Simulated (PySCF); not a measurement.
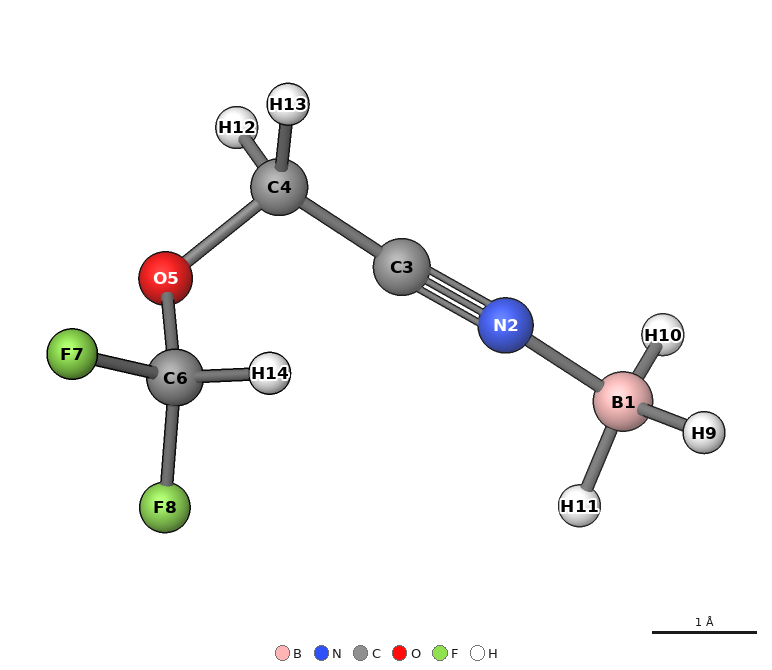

Geometry: a distorted geometry made from a computed GFN2-xTB structure, not a minimum.

Which atoms are bonded, and how long are the bonds?

```
  bond  length (Å)   order
 B1–N2       1.481  single
 B1–H9       1.214  single
B1–H10       1.197  single
B1–H11       1.197  single
 N2–C3       1.166  triple
 C3–C4       1.484  single
 C4–O5       1.432  single
C4–H12       1.091  single
C4–H13       1.154  single
 O5–C6       1.396  single
 C6–F7       1.330  single
 C6–F8       1.344  single
C6–H14       1.111  single
```

Cost: the PBE0/pcSseg-1 NMR shielding run behind this (14 atoms in its input) took 31 s on one thread (processor not recorded).
